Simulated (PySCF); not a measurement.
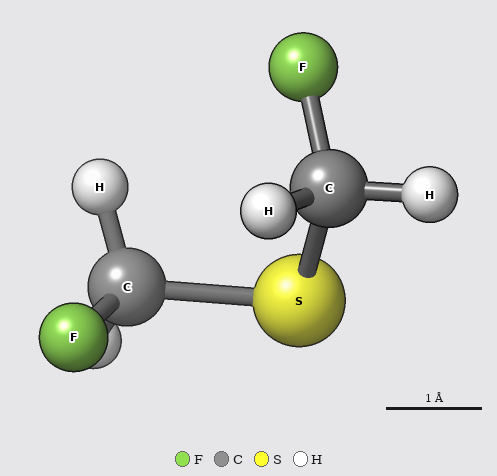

Fig. 1: The structure as given in the input (ball-and-stick view, seen at a tilt). Bond lengths as drawn: C–F 1.36 Å, C–H 1.09 Å and C–S 1.82 Å.

**Excited-state calculation, with input and output: C$_{2}$H$_{4}$F$_{2}$S**

C$_{2}$H$_{4}$F$_{2}$S, computed with TDA (B3LYP)/def2-SVP, RKS (PySCF 2.14.0).

The geometry comes from this level: GFN2-xTB.

### The input (job.py)
```python
from pyscf import gto, dft, tdscf

system = gto.Mole()
system.atom = '''
F    0.209210  -0.331020  -1.924700
C    0.888130   0.371850  -0.977230
S    0.954980  -0.534260   0.595970
C   -0.804910  -0.418360   1.028570
F   -1.154870   0.859680   1.341830
H    0.375340   1.325600  -0.829310
H    1.915080   0.510300  -1.319300
H   -1.413280  -0.738170   0.178440
H   -0.969690  -1.045620   1.905730
'''
system.basis = 'def2-svp'
system.charge = 0
system.max_memory = 1860
system.verbose = 3
system.build()

mf = dft.RKS(system, xc='b3lyp')
mf.grids.level = 1
mf.conv_tol = 1e-10
mf.kernel()
if not mf.converged:
    mf = mf.newton().run(mf.mo_coeff, mf.mo_occ)

e_final = mf.e_tot
print('E(%s) = %.9f' % ('B3LYP', e_final))

td = mf.TDA()
td.nstates = 3
td.kernel()
td.analyze()
roots = td.e * 27.211386
osc = td.oscillator_strength()
print('state   eV      nm      f')
for i, (w, f) in enumerate(zip(roots, osc), 1):
    print('%3d %9.4f %8.1f %9.5f' % (i, w, 1239.842 / w, f))
```

Machine: 1 thread of Arm Neoverse V1, 24 GiB of memory available, shared host.

Launched with:
```bash
OMP_NUM_THREADS=1 python job.py
```

### What the program printed
```
converged SCF energy = -676.147753740014
E(B3LYP) = -676.147753740
Excitation energies (eV)
[6.45597437 7.41453926 8.3315358 ]

** Singlet excitation energies and oscillator strengths **
state   eV      nm      f
  1    6.4560    192.0   0.00090
  2    7.4145    167.2   0.01545
  3    8.3315    148.8   0.00270
```

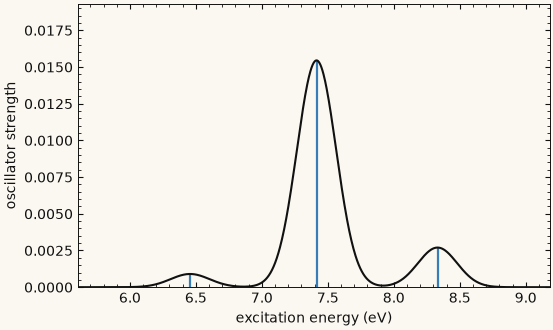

Fig. 2: Computed excitations as sticks (degenerate states added up, dark ones marked on the axis), with a Gaussian envelope of 0.35 eV full width at half maximum, scaled to the tallest. Of the 3 states the lowest lies at 6.46 eV (f = 0.001); the strongest line is at 7.41 eV, or 167 nm (f = 0.015).

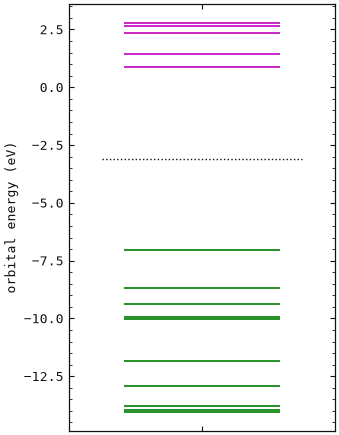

Fig. 3: Orbital energies near the frontier; the dotted line parts filled from empty levels, and levels within 0.02 eV of each other stand side by side. Highest filled −7.04 eV, lowest empty 0.86 eV, 7.90 eV apart.

### Key numbers

| quantity | value |
| --- | --- |
| outcome | converged |
| total energy | −676.147754 hartree |
| basis functions | 94 |
| HOMO | −7.04 eV |
| LUMO | 0.86 eV |
| dipole moment | 0.20 D |
| lowest excitation | 6.46 eV |
| wall time | 39 s |
| peak memory | 0.39 GiB |
